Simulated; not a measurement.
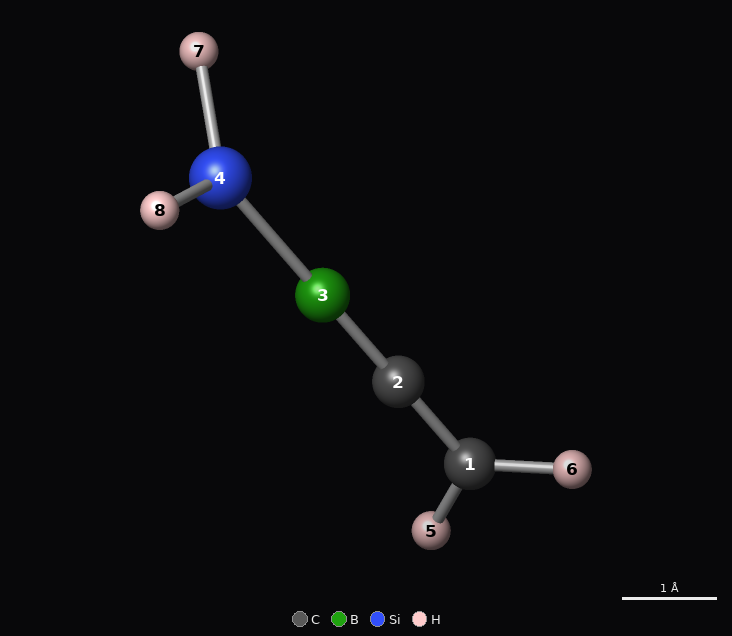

Numbered structure. The species has charge +1 and is a spin singlet. The geometry was computed by an optimisation with PBE-D4/def2-SVP. No frequency run is at hand to confirm it as a minimum.

Give these bond angles: C2–C1–H5, H5–C1–H6, C1–C2–B3, C2–B3–Si4, B3–Si4–H7, H7–Si4–H8.

| angle | degrees |
| --- | --- |
| C2–C1–H5 | 121.6 |
| H5–C1–H6 | 116.8 |
| C1–C2–B3 | 179.9 |
| C2–B3–Si4 | 179.9 |
| B3–Si4–H7 | 120.6 |
| H7–Si4–H8 | 118.9 |

The calculation behind this (8 atoms in its input) took 27 s of wall time on 2 threads of Intel Xeon Platinum 8488C. The host was shared with other jobs. The program was a development build.
